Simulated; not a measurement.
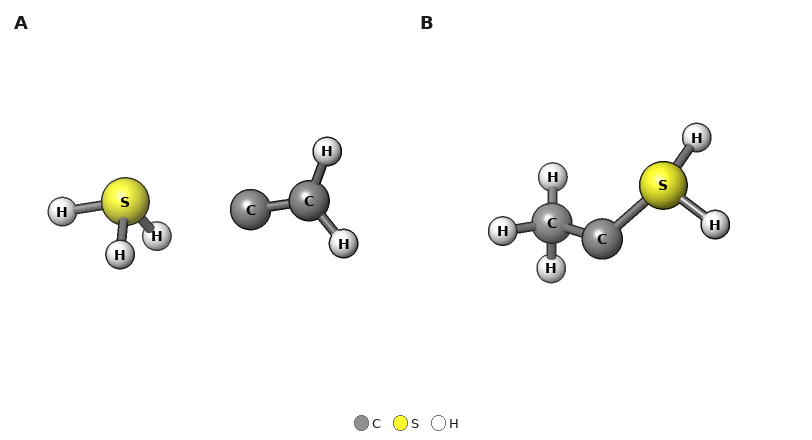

2 stationary structures of one formula. Charge +1, singlet. Geometries: PBE-D4/def2-SVP. Electronic energies: PBE-D4/def2-SVP, without zero-point energy. No frequency run is at hand to confirm each as a minimum. Each is one conformer, not always the lowest.

Question: Rank them by energy, lowest first.

Answer: B is lowest (C1); A lies 63.7 kJ/mol above it.

Timing: of two timed runs behind this (inputs of 8 atoms), the shorter took 13 s of wall time and the longer 14 s, on 2 threads of Arm Neoverse V2. The hosts were shared, so the times are rough. The program was a development build.
